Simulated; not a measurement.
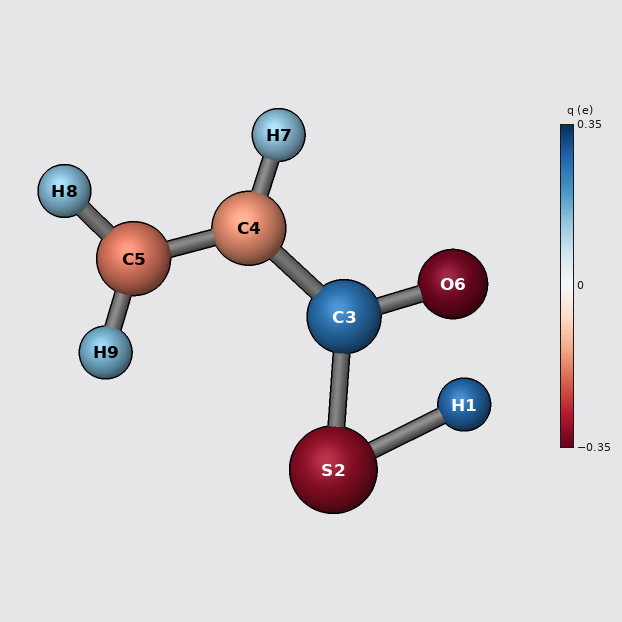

Atoms are coloured by their Mulliken charges. The computed structure is the end point of a PBE0-D4/def2-TZVP saddle-point search. Level of theory: RKS PBE0-D4/def2-TZVP.

Give the Mulliken charges atom by atom.

```tsv
atom	value (e)
H1	0.27
S2	−0.31
C3	0.26
C4	−0.16
C5	−0.18
O6	−0.33
H7	0.14
H8	0.15
H9	0.16
```

Mulliken values depend strongly on the basis set and can even reverse the polarity of a bond.

The run behind this (9 atoms in its input) took 37 s (wall time) on 4 threads (processor not recorded). The program was a development build.
